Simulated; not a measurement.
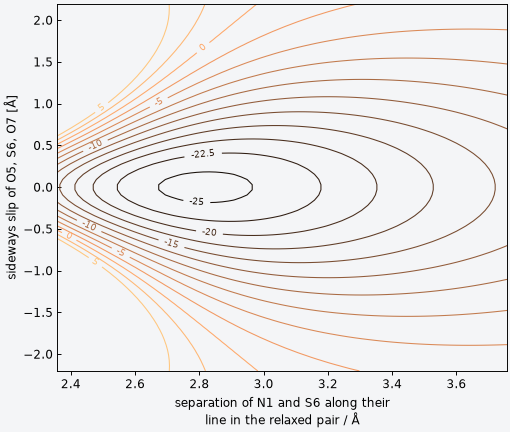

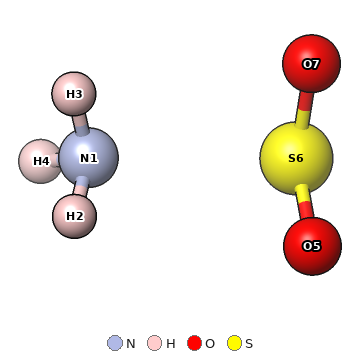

Energy landscape of the pair H₃N···O₂S. The first coordinate is: separation of N1 and S6 along their line in the relaxed pair; the second: sideways slip of O5, S6, O7. Nothing is relaxed (both partners rigid). The grid has 15 × 15 points. Points are written as (first, second). Energies are in kJ/mol, from the two partners far apart, frozen as in the relaxed pair, each in its own basis (no counterpoise correction). The calculation used RHF/def2-SVPD.

In the figure: contour lines labelled in kJ/mol (none above 5). Between grid points the surface is interpolated. The second picture is the structure at the lowest point.

**Summarise what can be read from the map.**

The lowest grid point is at (2.785 Å, 0.000 Å), −25.7 kJ/mol from the two partners far apart, frozen as in the relaxed pair, each in its own basis (no counterpoise correction). No other kind of well shows on this grid. The highest grid point, (2.358 Å, −1.571 Å), lies 55.3 kJ/mol above the lowest. Round the minimum the two coordinates are nearly uncoupled.

Each point was launched as `dft run input.yaml --threads 1 --pin off --max-ram 2560MiB --backend cpu --events-out ev --progress --plain --runs-dir out`. Time for the 225 points that were run: 16 min on 1 thread of Arm Neoverse N1, with other jobs on the host.
